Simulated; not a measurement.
**Molecular dynamics of GeSiH6Cl2 (part 1 of 5)**

GeSiH6Cl2, computed with RKS r2SCAN/def2-SVP.

It belongs to a series of runs on one base structure; here: dynamics from the highest image of the converged band. Figures and captions count atoms from 1; the log counts them from 0 in places.

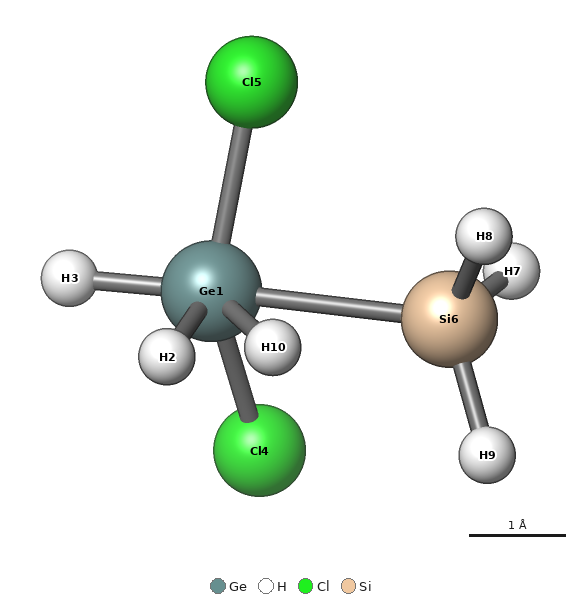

*The starting structure (ball-and-stick view, seen at a tilt; atoms are numbered from 1 in the order of the input). Sticks mark near contacts.*

Bond lengths as drawn: Cl–Ge 2.23 Å, Ge–H 1.54 to 1.78 Å, Ge–Si 2.63 Å and H–Si 1.49 to 1.50 Å.

## Input file
```yaml
crystal:
  periodic: [false, false, false]
  atoms:
    - { symbol: Ge, position_ang: [-0.222802, -0.053039, -0.009556] }
    - { symbol: H, position_ang: [0.323376, 0.340671, 1.635753] }
    - { symbol: H, position_ang: [1.232576, -0.061371, -0.50804] }
    - { symbol: Cl, position_ang: [-0.849342, 1.822441, -1.043978] }
    - { symbol: Cl, position_ang: [-0.578966, -2.247833, -0.184768] }
    - { symbol: Si, position_ang: [-2.656166, -0.002786, 0.987575] }
    - { symbol: H, position_ang: [-3.36809, -0.286631, -0.289747] }
    - { symbol: H, position_ang: [-2.923268, -1.079647, 1.988262] }
    - { symbol: H, position_ang: [-3.065248, 1.329785, 1.528294] }
    - { symbol: H, position_ang: [-0.786471, 0.238411, 1.522804] }
basis:
  gaussian: { orbitals: def2-SVP }
hamiltonian:
  xc: r2scan
md:
  timestep: 0.5
  n_steps: 200
  ensemble: nve
  temperature: 300.0
  initial_velocities: maxwell_boltzmann
  seed: 10360
```

Machine: 4 threads of Arm Neoverse V1, 24 GiB of memory available, shared host.

Launched with:
```bash
dft run input.yaml --threads 4 --pin off --max-ram 5120MiB --backend cpu --events-out ev --progress --plain --runs-dir out
```

## The program's output
```
Engine: dft, aarch64-unknown-linux-gnu
Functional definition: r2SCAN
  parameter k0 = 0.174
  parameter k1 = 0.065
  parameter a1 = 4.9479
  exchange = r2scan_x(k0 = k0, k1 = k1, a1 = a1)
  correlation = r2scan_c
1285 factors; their error is unknown
mean field evaluation 1: about -89516.6258 eV, gradient 2.2e1 eV
mean field evaluation 2: about -89516.2374 eV, gradient 2.9e1 eV
mean field evaluation 4: about -89517.5938 eV, gradient 1.6e0 eV
mean field evaluation 8: about -89517.6018 eV, gradient 1.5e-2 eV
mean field evaluation 16: about -89517.5088 eV, gradient 6.7e-5 eV
mean field -89517.50883174 eV, -3289.7077724197 hartree, gradient 1.4e-5 eV, S^2 0.000000; 0 other end points of the search recorded, 0 dependent functions left out
the calculation of the forces begins
reference -89517.50884145 eV, -3289.7077727766 hartree; 43, 43 occupied and 73, 73 virtual orbitals, 1285 factors
md step     0: t =     0.00 fs  T =   300.0 K  F+E_penalty+E_count = -89517.50883174 eV  E_kin = 0.310224 eV  conserved = -89517.19860774 eV  (29 SCF iters)
these checks for a lower state are left out or cut short: starts, cluster_reference, orbital_swaps, neighbouring_geometries, increment
1285 factors; their error is unknown
mean field -89517.50350140 eV, -3289.7075765331 hartree, gradient 8.0e-6 eV, S^2 0.000000; 0 other end points of the search recorded, 0 dependent functions left out
the calculation of the forces begins
reference -89517.50351110 eV, -3289.7075768899 hartree; 43, 43 occupied and 73, 73 virtual orbitals, 1285 factors
md step     1: t =     0.50 fs  T =   294.9 K  F+E_penalty+E_count = -89517.50350140 eV  E_kin = 0.304936 eV  conserved = -89517.19856506 eV  (33 SCF iters)
[... from here on the SCF iterations and repeated set-up lines of each step are left out, up to the last step ...]
md step     2: t =     1.00 fs  T =   280.2 K  F+E_penalty+E_count = -89517.48815676 eV  E_kin = 0.289729 eV  conserved = -89517.19842765 eV  (33 SCF iters)
md step     3: t =     1.50 fs  T =   258.0 K  F+E_penalty+E_count = -89517.46500684 eV  E_kin = 0.266793 eV  conserved = -89517.19821398 eV  (33 SCF iters)
md step     4: t =     2.00 fs  T =   231.6 K  F+E_penalty+E_count = -89517.43746412 eV  E_kin = 0.239507 eV  conserved = -89517.19795669 eV  (32 SCF iters)
md step     5: t =     2.50 fs  T =   204.9 K  F+E_penalty+E_count = -89517.40961651 eV  E_kin = 0.211914 eV  conserved = -89517.19770249 eV  (33 SCF iters)
md step     6: t =     3.00 fs  T =   181.8 K  F+E_penalty+E_count = -89517.38551176 eV  E_kin = 0.188016 eV  conserved = -89517.19749580 eV  (32 SCF iters)
md step     7: t =     3.50 fs  T =   165.4 K  F+E_penalty+E_count = -89517.36842318 eV  E_kin = 0.171047 eV  conserved = -89517.19737581 eV  (31 SCF iters)
md step     8: t =     4.00 fs  T =   157.5 K  F+E_penalty+E_count = -89517.36026313 eV  E_kin = 0.162906 eV  conserved = -89517.19735729 eV  (31 SCF iters)
md step     9: t =     4.50 fs  T =   158.5 K  F+E_penalty+E_count = -89517.36135293 eV  E_kin = 0.163925 eV  conserved = -89517.19742770 eV  (31 SCF iters)
md step    10: t =     5.00 fs  T =   167.4 K  F+E_penalty+E_count = -89517.37060896 eV  E_kin = 0.173056 eV  conserved = -89517.19755322 eV  (31 SCF iters)
md step    11: t =     5.50 fs  T =   182.2 K  F+E_penalty+E_count = -89517.38606250 eV  E_kin = 0.188372 eV  conserved = -89517.19769055 eV  (31 SCF iters)
md step    12: t =     6.00 fs  T =   200.9 K  F+E_penalty+E_count = -89517.40552603 eV  E_kin = 0.207724 eV  conserved = -89517.19780166 eV  (31 SCF iters)
md step    13: t =     6.50 fs  T =   221.8 K  F+E_penalty+E_count = -89517.42719492 eV  E_kin = 0.229334 eV  conserved = -89517.19786085 eV  (31 SCF iters)
md step    14: t =     7.00 fs  T =   243.9 K  F+E_penalty+E_count = -89517.45005661 eV  E_kin = 0.252193 eV  conserved = -89517.19786347 eV  (30 SCF iters)
md step    15: t =     7.50 fs  T =   267.1 K  F+E_penalty+E_count = -89517.47403962 eV  E_kin = 0.276224 eV  conserved = -89517.19781552 eV  (31 SCF iters)
md step    16: t =     8.00 fs  T =   292.3 K  F+E_penalty+E_count = -89517.49994722 eV  E_kin = 0.302211 eV  conserved = -89517.19773603 eV  (31 SCF iters)
md step    17: t =     8.50 fs  T =   320.6 K  F+E_penalty+E_count = -89517.52919232 eV  E_kin = 0.331534 eV  conserved = -89517.19765862 eV  (31 SCF iters)
md step    18: t =     9.00 fs  T =   353.6 K  F+E_penalty+E_count = -89517.56332982 eV  E_kin = 0.365693 eV  conserved = -89517.19763729 eV  (30 SCF iters)
md step    19: t =     9.50 fs  T =   392.2 K  F+E_penalty+E_count = -89517.60332297 eV  E_kin = 0.405580 eV  conserved = -89517.19774343 eV  (30 SCF iters)
md step    20: t =    10.00 fs  T =   435.7 K  F+E_penalty+E_count = -89517.64858054 eV  E_kin = 0.450535 eV  conserved = -89517.19804570 eV  (30 SCF iters)
md step    21: t =    10.50 fs  T =   481.2 K  F+E_penalty+E_count = -89517.69615696 eV  E_kin = 0.497629 eV  conserved = -89517.19852829 eV  (30 SCF iters)
md step    22: t =    11.00 fs  T =   524.5 K  F+E_penalty+E_count = -89517.74132819 eV  E_kin = 0.542379 eV  conserved = -89517.19894949 eV  (30 SCF iters)
md step    23: t =    11.50 fs  T =   563.4 K  F+E_penalty+E_count = -89517.78141389 eV  E_kin = 0.582625 eV  conserved = -89517.19878901 eV  (30 SCF iters)
md step    24: t =    12.00 fs  T =   604.7 K  F+E_penalty+E_count = -89517.82293781 eV  E_kin = 0.625263 eV  conserved = -89517.19767439 eV  (30 SCF iters)
md step    25: t =    12.50 fs  T =   666.4 K  F+E_penalty+E_count = -89517.88540725 eV  E_kin = 0.689123 eV  conserved = -89517.19628383 eV  (30 SCF iters)
md step    26: t =    13.00 fs  T =   767.6 K  F+E_penalty+E_count = -89517.98999242 eV  E_kin = 0.793744 eV  conserved = -89517.19624845 eV  (30 SCF iters)
md step    27: t =    13.50 fs  T =   907.6 K  F+E_penalty+E_count = -89518.13664402 eV  E_kin = 0.938548 eV  conserved = -89517.19809591 eV  (31 SCF iters)
md step    28: t =    14.00 fs  T =  1060.9 K  F+E_penalty+E_count = -89518.29737446 eV  E_kin = 1.097040 eV  conserved = -89517.20033457 eV  (31 SCF iters)
md step    29: t =    14.50 fs  T =  1195.0 K  F+E_penalty+E_count = -89518.43720838 eV  E_kin = 1.235772 eV  conserved = -89517.20143633 eV  (30 SCF iters)
md step    30: t =    15.00 fs  T =  1291.7 K  F+E_penalty+E_count = -89518.53695955 eV  E_kin = 1.335737 eV  conserved = -89517.20122223 eV  (31 SCF iters)
md step    31: t =    15.50 fs  T =  1351.2 K  F+E_penalty+E_count = -89518.59755088 eV  E_kin = 1.397259 eV  conserved = -89517.20029162 eV  (30 SCF iters)
md step    32: t =    16.00 fs  T =  1385.6 K  F+E_penalty+E_count = -89518.63198229 eV  E_kin = 1.432777 eV  conserved = -89517.19920552 eV  (31 SCF iters)
md step    33: t =    16.50 fs  T =  1410.3 K  F+E_penalty+E_count = -89518.65663594 eV  E_kin = 1.458362 eV  conserved = -89517.19827351 eV  (31 SCF iters)
md step    34: t =    17.00 fs  T =  1439.2 K  F+E_penalty+E_count = -89518.68595450 eV  E_kin = 1.488299 eV  conserved = -89517.19765591 eV  (31 SCF iters)
md step    35: t =    17.50 fs  T =  1481.5 K  F+E_penalty+E_count = -89518.72949279 eV  E_kin = 1.532006 eV  conserved = -89517.19748636 eV  (31 SCF iters)
md step    36: t =    18.00 fs  T =  1539.3 K  F+E_penalty+E_count = -89518.78967859 eV  E_kin = 1.591772 eV  conserved = -89517.19790686 eV  (31 SCF iters)
md step    37: t =    18.50 fs  T =  1606.1 K  F+E_penalty+E_count = -89518.85984206 eV  E_kin = 1.660874 eV  conserved = -89517.19896812 eV  (31 SCF iters)
md step    38: t =    19.00 fs  T =  1666.9 K  F+E_penalty+E_count = -89518.92409006 eV  E_kin = 1.723713 eV  conserved = -89517.20037745 eV  (29 SCF iters)
md step    39: t =    19.50 fs  T =  1703.5 K  F+E_penalty+E_count = -89518.96279824 eV  E_kin = 1.761600 eV  conserved = -89517.20119836 eV  (30 SCF iters)
md step    40: t =    20.00 fs  T =  1708.9 K  F+E_penalty+E_count = -89518.96731935 eV  E_kin = 1.767190 eV  conserved = -89517.20012890 eV  (30 SCF iters)
md step    41: t =    20.50 fs  T =  1702.3 K  F+E_penalty+E_count = -89518.95757870 eV  E_kin = 1.760282 eV  conserved = -89517.19729647 eV  (30 SCF iters)
md step    42: t =    21.00 fs  T =  1722.1 K  F+E_penalty+E_count = -89518.97649229 eV  E_kin = 1.780799 eV  conserved = -89517.19569303 eV  (31 SCF iters)
md step    43: t =    21.50 fs  T =  1788.2 K  F+E_penalty+E_count = -89519.04670809 eV  E_kin = 1.849113 eV  conserved = -89517.19759471 eV  (31 SCF iters)
md step    44: t =    22.00 fs  T =  1875.8 K  F+E_penalty+E_count = -89519.14037983 eV  E_kin = 1.939688 eV  conserved = -89517.20069214 eV  (31 SCF iters)
md step    45: t =    22.50 fs  T =  1941.9 K  F+E_penalty+E_count = -89519.21006827 eV  E_kin = 2.008123 eV  conserved = -89517.20194516 eV  (31 SCF iters)
md step    46: t =    23.00 fs  T =  1964.9 K  F+E_penalty+E_count = -89519.23299762 eV  E_kin = 2.031867 eV  conserved = -89517.20113100 eV  (31 SCF iters)
md step    47: t =    23.50 fs  T =  1951.8 K  F+E_penalty+E_count = -89519.21789026 eV  E_kin = 2.018367 eV  conserved = -89517.19952295 eV  (31 SCF iters)
md step    48: t =    24.00 fs  T =  1924.1 K  F+E_penalty+E_count = -89519.18774526 eV  E_kin = 1.989649 eV  conserved = -89517.19809599 eV  (31 SCF iters)
md step    49: t =    24.50 fs  T =  1902.4 K  F+E_penalty+E_count = -89519.16443709 eV  E_kin = 1.967217 eV  conserved = -89517.19722006 eV  (31 SCF iters)
md step    50: t =    25.00 fs  T =  1900.0 K  F+E_penalty+E_count = -89519.16179158 eV  E_kin = 1.964798 eV  conserved = -89517.19699379 eV  (31 SCF iters)
md step    51: t =    25.50 fs  T =  1920.6 K  F+E_penalty+E_count = -89519.18349756 eV  E_kin = 1.986100 eV  conserved = -89517.19739783 eV  (31 SCF iters)
md step    52: t =    26.00 fs  T =  1957.8 K  F+E_penalty+E_count = -89519.22296313 eV  E_kin = 2.024513 eV  conserved = -89517.19844994 eV  (31 SCF iters)
md step    53: t =    26.50 fs  T =  1996.0 K  F+E_penalty+E_count = -89519.26395044 eV  E_kin = 2.064055 eV  conserved = -89517.19989533 eV  (31 SCF iters)
md step    54: t =    27.00 fs  T =  2015.4 K  F+E_penalty+E_count = -89519.28509880 eV  E_kin = 2.084059 eV  conserved = -89517.20103966 eV  (31 SCF iters)
md step    55: t =    27.50 fs  T =  2003.2 K  F+E_penalty+E_count = -89519.27202827 eV  E_kin = 2.071475 eV  conserved = -89517.20055345 eV  (31 SCF iters)
md step    56: t =    28.00 fs  T =  1971.2 K  F+E_penalty+E_count = -89519.23619570 eV  E_kin = 2.038328 eV  conserved = -89517.19786788 eV  (31 SCF iters)
md step    57: t =    28.50 fs  T =  1957.8 K  F+E_penalty+E_count = -89519.21977770 eV  E_kin = 2.024494 eV  conserved = -89517.19528381 eV  (29 SCF iters)
md step    58: t =    29.00 fs  T =  1996.1 K  F+E_penalty+E_count = -89519.26033386 eV  E_kin = 2.064170 eV  conserved = -89517.19616407 eV  (32 SCF iters)
md step    59: t =    29.50 fs  T =  2074.7 K  F+E_penalty+E_count = -89519.34498822 eV  E_kin = 2.145395 eV  conserved = -89517.19959306 eV  (31 SCF iters)
md step    60: t =    30.00 fs  T =  2147.7 K  F+E_penalty+E_count = -89519.42275367 eV  E_kin = 2.220893 eV  conserved = -89517.20186103 eV  (31 SCF iters)
md step    61: t =    30.50 fs  T =  2180.4 K  F+E_penalty+E_count = -89519.45636937 eV  E_kin = 2.254665 eV  conserved = -89517.20170437 eV  (31 SCF iters)
md step    62: t =    31.00 fs  T =  2170.0 K  F+E_penalty+E_count = -89519.44415487 eV  E_kin = 2.243952 eV  conserved = -89517.20020239 eV  (30 SCF iters)
md step    63: t =    31.50 fs  T =  2135.5 K  F+E_penalty+E_count = -89519.40688083 eV  E_kin = 2.208326 eV  conserved = -89517.19855468 eV  (30 SCF iters)
md step    64: t =    32.00 fs  T =  2100.6 K  F+E_penalty+E_count = -89519.36952324 eV  E_kin = 2.172174 eV  conserved = -89517.19734926 eV  (30 SCF iters)
md step    65: t =    32.50 fs  T =  2083.3 K  F+E_penalty+E_count = -89519.35105673 eV  E_kin = 2.154281 eV  conserved = -89517.19677548 eV  (30 SCF iters)
md step    66: t =    33.00 fs  T =  2092.4 K  F+E_penalty+E_count = -89519.36058361 eV  E_kin = 2.163678 eV  conserved = -89517.19690529 eV  (30 SCF iters)
md step    67: t =    33.50 fs  T =  2125.7 K  F+E_penalty+E_count = -89519.39590886 eV  E_kin = 2.198129 eV  conserved = -89517.19777986 eV  (30 SCF iters)
md step    68: t =    34.00 fs  T =  2170.0 K  F+E_penalty+E_count = -89519.44327595 eV  E_kin = 2.244000 eV  conserved = -89517.19927623 eV  (30 SCF iters)
md step    69: t =    34.50 fs  T =  2204.3 K  F+E_penalty+E_count = -89519.48025487 eV  E_kin = 2.279461 eV  conserved = -89517.20079399 eV  (30 SCF iters)
md step    70: t =    35.00 fs  T =  2209.7 K  F+E_penalty+E_count = -89519.48609315 eV  E_kin = 2.285033 eV  conserved = -89517.20105984 eV  (30 SCF iters)
md step    71: t =    35.50 fs  T =  2187.3 K  F+E_penalty+E_count = -89519.46083754 eV  E_kin = 2.261838 eV  conserved = -89517.19899983 eV  (30 SCF iters)
md step    72: t =    36.00 fs  T =  2168.3 K  F+E_penalty+E_count = -89519.43821421 eV  E_kin = 2.242184 eV  conserved = -89517.19603026 eV  (30 SCF iters)
md step    73: t =    36.50 fs  T =  2191.4 K  F+E_penalty+E_count = -89519.46189435 eV  E_kin = 2.266100 eV  conserved = -89517.19579481 eV  (31 SCF iters)
md step    74: t =    37.00 fs  T =  2259.2 K  F+E_penalty+E_count = -89519.53497920 eV  E_kin = 2.336206 eV  conserved = -89517.19877362 eV  (30 SCF iters)
md step    75: t =    37.50 fs  T =  2332.7 K  F+E_penalty+E_count = -89519.61366302 eV  E_kin = 2.412235 eV  conserved = -89517.20142844 eV  (30 SCF iters)
md step    76: t =    38.00 fs  T =  2373.1 K  F+E_penalty+E_count = -89519.65570291 eV  E_kin = 2.454007 eV  conserved = -89517.20169553 eV  (30 SCF iters)
md step    77: t =    38.50 fs  T =  2371.6 K  F+E_penalty+E_count = -89519.65278863 eV  E_kin = 2.452445 eV  conserved = -89517.20034362 eV  (29 SCF iters)
md step    78: t =    39.00 fs  T =  2344.1 K  F+E_penalty+E_count = -89519.62271102 eV  E_kin = 2.423999 eV  conserved = -89517.19871156 eV  (30 SCF iters)
md step    79: t =    39.50 fs  T =  2313.4 K  F+E_penalty+E_count = -89519.58977286 eV  E_kin = 2.392245 eV  conserved = -89517.19752758 eV  (31 SCF iters)
md step    80: t =    40.00 fs  T =  2297.3 K  F+E_penalty+E_count = -89519.57256282 eV  E_kin = 2.375561 eV  conserved = -89517.19700221 eV  (30 SCF iters)
md step    81: t =    40.50 fs  T =  2304.0 K  F+E_penalty+E_count = -89519.57963348 eV  E_kin = 2.382481 eV  conserved = -89517.19715203 eV  (30 SCF iters)
md step    82: t =    41.00 fs  T =  2331.3 K  F+E_penalty+E_count = -89519.60874121 eV  E_kin = 2.410780 eV  conserved = -89517.19796145 eV  (30 SCF iters)
md step    83: t =    41.50 fs  T =  2367.3 K  F+E_penalty+E_count = -89519.64725224 eV  E_kin = 2.447926 eV  conserved = -89517.19932620 eV  (30 SCF iters)
md step    84: t =    42.00 fs  T =  2392.2 K  F+E_penalty+E_count = -89519.67455229 eV  E_kin = 2.473755 eV  conserved = -89517.20079773 eV  (30 SCF iters)
md step    85: t =    42.50 fs  T =  2387.5 K  F+E_penalty+E_count = -89519.67014451 eV  E_kin = 2.468848 eV  conserved = -89517.20129638 eV  (30 SCF iters)
md step    86: t =    43.00 fs  T =  2350.7 K  F+E_penalty+E_count = -89519.63043633 eV  E_kin = 2.430844 eV  conserved = -89517.19959270 eV  (29 SCF iters)
md step    87: t =    43.50 fs  T =  2309.6 K  F+E_penalty+E_count = -89519.58467890 eV  E_kin = 2.388287 eV  conserved = -89517.19639151 eV  (30 SCF iters)
md step    88: t =    44.00 fs  T =  2307.0 K  F+E_penalty+E_count = -89519.58090024 eV  E_kin = 2.385674 eV  conserved = -89517.19522645 eV  (30 SCF iters)
md step    89: t =    44.50 fs  T =  2357.5 K  F+E_penalty+E_count = -89519.63568497 eV  E_kin = 2.437880 eV  conserved = -89517.19780465 eV  (30 SCF iters)
md step    90: t =    45.00 fs  T =  2427.7 K  F+E_penalty+E_count = -89519.71145834 eV  E_kin = 2.510403 eV  conserved = -89517.20105494 eV  (29 SCF iters)
md step    91: t =    45.50 fs  T =  2471.7 K  F+E_penalty+E_count = -89519.75804108 eV  E_kin = 2.555951 eV  conserved = -89517.20209049 eV  (30 SCF iters)
md step    92: t =    46.00 fs  T =  2470.3 K  F+E_penalty+E_count = -89519.75562961 eV  E_kin = 2.554526 eV  conserved = -89517.20110365 eV  (30 SCF iters)
md step    93: t =    46.50 fs  T =  2433.5 K  F+E_penalty+E_count = -89519.71588931 eV  E_kin = 2.516452 eV  conserved = -89517.19943727 eV  (30 SCF iters)
md step    94: t =    47.00 fs  T =  2383.9 K  F+E_penalty+E_count = -89519.66311913 eV  E_kin = 2.465130 eV  conserved = -89517.19798903 eV  (30 SCF iters)
md step    95: t =    47.50 fs  T =  2342.7 K  F+E_penalty+E_count = -89519.61968709 eV  E_kin = 2.422584 eV  conserved = -89517.19710299 eV  (30 SCF iters)
md step    96: t =    48.00 fs  T =  2323.5 K  F+E_penalty+E_count = -89519.59956815 eV  E_kin = 2.402680 eV  conserved = -89517.19688809 eV  (29 SCF iters)
md step    97: t =    48.50 fs  T =  2329.2 K  F+E_penalty+E_count = -89519.60603318 eV  E_kin = 2.408629 eV  conserved = -89517.19740441 eV  (29 SCF iters)
md step    98: t =    49.00 fs  T =  2352.0 K  F+E_penalty+E_count = -89519.63075141 eV  E_kin = 2.432115 eV  conserved = -89517.19863642 eV  (30 SCF iters)
md step    99: t =    49.50 fs  T =  2373.6 K  F+E_penalty+E_count = -89519.65472674 eV  E_kin = 2.454468 eV  conserved = -89517.20025901 eV  (30 SCF iters)
md step   100: t =    50.00 fs  T =  2372.3 K  F+E_penalty+E_count = -89519.65450136 eV  E_kin = 2.453197 eV  conserved = -89517.20130471 eV  (30 SCF iters)
md step   101: t =    50.50 fs  T =  2337.6 K  F+E_penalty+E_count = -89519.61762321 eV  E_kin = 2.417249 eV  conserved = -89517.20037470 eV  (30 SCF iters)
md step   102: t =    51.00 fs  T =  2286.7 K  F+E_penalty+E_count = -89519.56203008 eV  E_kin = 2.364630 eV  conserved = -89517.19739981 eV  (30 SCF iters)
md step   103: t =    51.50 fs  T =  2260.7 K  F+E_penalty+E_count = -89519.53315640 eV  E_kin = 2.337758 eV  conserved = -89517.19539873 eV  (30 SCF iters)
md step   104: t =    52.00 fs  T =  2284.8 K  F+E_penalty+E_count = -89519.55970641 eV  E_kin = 2.362625 eV  conserved = -89517.19708171 eV  (31 SCF iters)
md step   105: t =    52.50 fs  T =  2337.3 K  F+E_penalty+E_count = -89519.61725894 eV  E_kin = 2.416940 eV  conserved = -89517.20031859 eV  (30 SCF iters)
md step   106: t =    53.00 fs  T =  2374.1 K  F+E_penalty+E_count = -89519.65678486 eV  E_kin = 2.455046 eV  conserved = -89517.20173838 eV  (30 SCF iters)
md step   107: t =    53.50 fs  T =  2371.3 K  F+E_penalty+E_count = -89519.65306714 eV  E_kin = 2.452112 eV  conserved = -89517.20095564 eV  (30 SCF iters)
md step   108: t =    54.00 fs  T =  2335.3 K  F+E_penalty+E_count = -89519.61420468 eV  E_kin = 2.414898 eV  conserved = -89517.19930677 eV  (31 SCF iters)
md step   109: t =    54.50 fs  T =  2287.9 K  F+E_penalty+E_count = -89519.56375628 eV  E_kin = 2.365901 eV  conserved = -89517.19785510 eV  (31 SCF iters)
```

Cost: the r2SCAN/def2-SVP dynamics run behind this (10 atoms in its input) took 9.5 min of wall time on 4 threads of Arm Neoverse V1. The machine was shared, and the program was a development build.
